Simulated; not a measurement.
# Calculations on BH2F and related structures

## 1. Relaxation

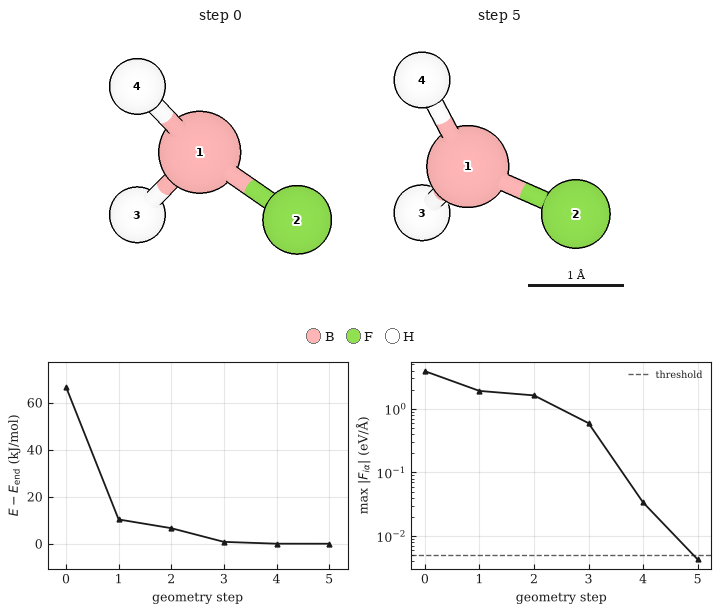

First and last geometry of a relaxation of BH₂F, with the history of the run. Style: ball-and-stick. Shown from a free direction.

Theory: RKS PBE0-D4/def2-TZVP. Settings: force threshold 0.005 eV/Å; at most 200 steps.

Question: Read the history and describe the run.

Answer: It converged. B1 moves most after the best rigid fit: 0.23 Å. Largest moves by element: B 0.23 Å, H 0.09 Å, F 0.08 Å. Some distances before and after: B1–F2 1.396 → 1.317 Å, B1–H3 1.217 → 1.198 Å. Bond angles that change, for instance: H3–B1–H4 114.7° → 124.4°, F2–B1–H3 114.2° → 117.8°. The energy falls by 66.7 kJ/mol in 5 geometry steps. The largest force component goes from 3.9 to 0.0043 eV/Å.

```json
{"step": "0", "E − E(0), kJ/mol": "0.00", "largest force component, eV/Å": "3.9070"}
{"step": "1", "E − E(0), kJ/mol": "-56.37", "largest force component, eV/Å": "1.9120"}
{"step": "2", "E − E(0), kJ/mol": "-60.08", "largest force component, eV/Å": "1.6260"}
{"step": "3", "E − E(0), kJ/mol": "-65.90", "largest force component, eV/Å": "0.5953"}
{"step": "4", "E − E(0), kJ/mol": "-66.68", "largest force component, eV/Å": "0.0338"}
{"step": "5", "E − E(0), kJ/mol": "-66.69", "largest force component, eV/Å": "0.0043"}
```

## 2. Relaxation

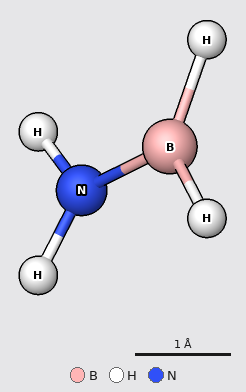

BNH₄, before the relaxation. The picture is a ball-and-stick view, seen from a free direction.

It is one of the separated products of a reaction.

The calculation used RKS PBE0-D4/def2-TZVP.

The input:
```yaml
crystal:
  periodic: [false, false, false]
  atoms:
    - {symbol: B, position_ang: [-0.542698, -0.812525, 0.511114]}
    - {symbol: H, position_ang: [-1.573192, -1.112298, -0.011741]}
    - {symbol: H, position_ang: [0.167240, -1.610499, 1.044396]}
    - {symbol: N, position_ang: [-0.132974, 0.524345, 0.466528]}
    - {symbol: H, position_ang: [-0.735525, 1.263268, 0.138170]}
    - {symbol: H, position_ang: [0.661926, 0.863230, 0.986323]}
basis:
  gaussian: {orbitals: def2-TZVP}
hamiltonian: {xc: pbe0, dispersion: d4}
relax: {f_tol: 0.005, max_steps: 200}
```

> What does the optimiser find from here?

N4 moves most after the best rigid fit: 0.074 Å. By element the largest moves are N 0.074 Å, H 0.029 Å, B 0.008 Å. Near-neighbour distances that change, for instance: B1–N4 1.399 → 1.385 Å. After 5 geometry steps the energy has fallen by 2.24 kJ/mol. The largest force component goes from 0.56 to 0.00093 eV/Å. The run took roughly 7 core-seconds on a shared host.

History of the run:

```tsv
step	E − E(0), kJ/mol	largest force component, eV/Å
0	0.00	0.5565
1	-1.79	0.4075
2	-1.84	0.2897
3	-2.18	0.0714
4	-2.23	0.0665
5	-2.24	0.0009
```

The structure at the end:

```xyz
6

B    -0.5427   -0.8050    0.5146
H    -1.5680   -1.1151   -0.0196
H     0.1707   -1.6128    1.0356
N    -0.1705    0.5289    0.5305
H    -0.7210    1.2598    0.1128
H     0.6763    0.8598    0.9609
```

The end point in the same view:

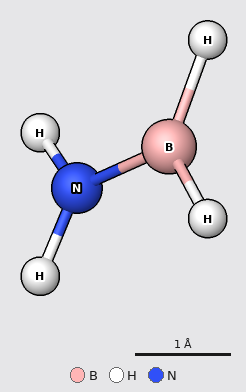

## 3. Reaction

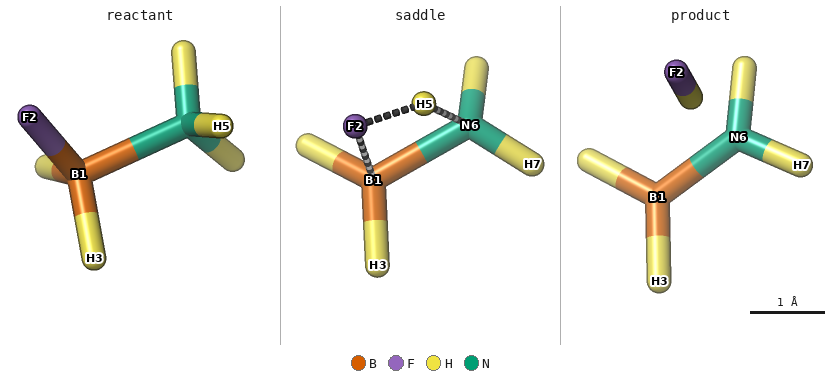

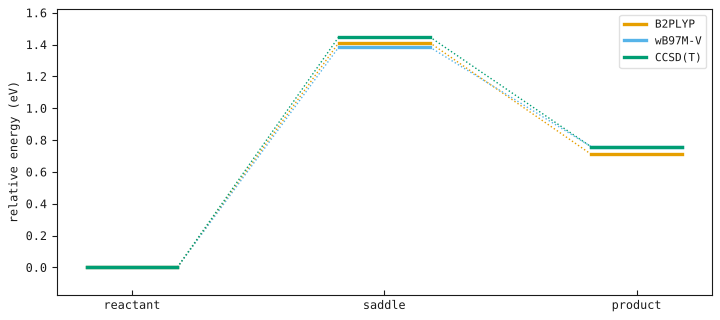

A reaction step of BNH₅F, with its energy diagram. The picture is a stick view, seen from a free direction. Dashed sticks mark bonds that form or break.

Stationary points at PBE0-D4/def2-TZVP, single-point energies with B2PLYP, wB97M-V, CCSD(T) (def2-TZVPP where no basis is named). The energies are electronic, without zero-point or thermal terms, and both ends are the minima reached downhill from the saddle, with any fragments still in contact.

### Describe the step and its energetics.

Counted by bonded pieces, the reactant holds BH₅NF and the product holds BH₄N + HF. From the reactant over the saddle to the product, a bond forms: F–H (2.62 → 1.08 → 0.94 Å). Bonds break: B–F (1.40 → 1.79 → 3.36 Å), H–N (1.02 → 1.40 → 1.90 Å). Bonds that stay but change much: B–N (1.66 → 1.51 → 1.40 Å). The saddle has one imaginary mode, 727i cm⁻¹. With B2PLYP the barrier is 1.41 eV from the reactant and 0.70 eV from the product, and the product lies 0.71 eV above the reactant.

| level | barrier from the reactant (eV) | barrier from the product (eV) | the product less the reactant (eV) |
| --- | --- | --- | --- |
| B2PLYP | 1.41 | 0.70 | 0.71 |
| wB97M-V | 1.38 | 0.63 | 0.76 |
| CCSD(T) | 1.45 | 0.69 | 0.76 |

## 4. Reaction

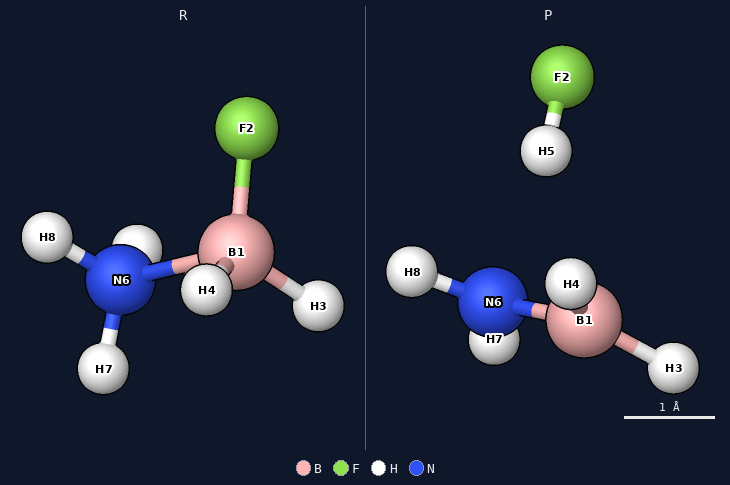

Reactant (R) and product (P) of one elementary step of BNH5F. A ball-and-stick model, seen at a tilt.

Stationary points at PBE0-D4/def2-TZVP, single-point energies with CCSD(T)/CBS, B97M-V, BLYP-D4 (def2-TZVPP where no basis is named). The energies are electronic, without zero-point or thermal terms, and both ends are the minima reached downhill from the saddle, with any fragments still in contact. CCSD(T)/CBS stands for a frozen-core estimate: MP2 correlation extrapolated from def2-TZVPP and def2-QZVPP, CCSD(T) minus MP2 from the smaller set.

R:
```xyz
8

B    -0.0605   -0.8212   -0.1914
F     1.0348   -0.9872   -1.0405
H    -1.1393   -0.9441   -0.7403
H     0.0393   -1.4064    0.8705
H    -0.0483    1.3567   -0.6223
N     0.0156    0.7825    0.2131
H    -0.7414    1.0339    0.8405
H     0.8997    0.9856    0.6703
```

P:
```xyz
8

B    -0.5338   -0.8332    0.4867
F     1.3337    0.5498   -1.9387
H    -1.5559   -1.1353   -0.0511
H     0.1845   -1.6335    1.0051
H     0.8296    0.4453   -1.1572
N    -0.1442    0.5104    0.4785
H    -0.7557    1.2482    0.1642
H     0.6418    0.8481    1.0124
```

> What is the transition state like, and how high is the barrier?

Counted by bonded pieces, R holds BH₅NF and P holds BH₄N + HF. From R over the saddle to P, a bond forms: F2–H5 (2.62 → 1.08 → 0.94 Å). Bonds break: B1–F2 (1.40 → 1.79 → 3.36 Å), H5–N6 (1.02 → 1.40 → 1.90 Å). Bonds that stay but change much: B1–N6 (1.66 → 1.51 → 1.40 Å). The saddle has one imaginary mode, 727i cm⁻¹. With CCSD(T)/CBS the barrier is 139.2 kJ/mol from R and 70.1 kJ/mol from P, and P lies 69.1 kJ/mol above R.

```
      level  barrier from R (kJ/mol)  barrier from P (kJ/mol)  P less R (kJ/mol)
CCSD(T)/CBS                    139.2                     70.1               69.1
     B97M-V                    146.6                     66.3               80.4
    BLYP-D4                    124.0                     63.1               60.9
```

Against CCSD(T)/CBS, B97M-V comes closest on the barrier from R (+7.4 kJ/mol) and BLYP-D4 misses most (−15.2 kJ/mol).

Saddle geometry:

```xyz
8

B    -0.2301   -0.7074    0.0455
F     0.7526   -0.3702   -1.4149
H    -1.2942   -1.0038   -0.4062
H     0.4344   -1.4986    0.6427
H     0.6346    0.5093   -0.8056
N    -0.0295    0.7430    0.3990
H    -0.8248    1.3616    0.3505
H     0.5569    0.9661    1.1889
```

The saddle point in the same view, with dashed sticks for the bonds that form or break:

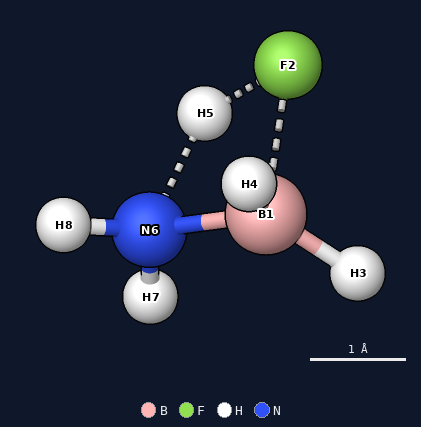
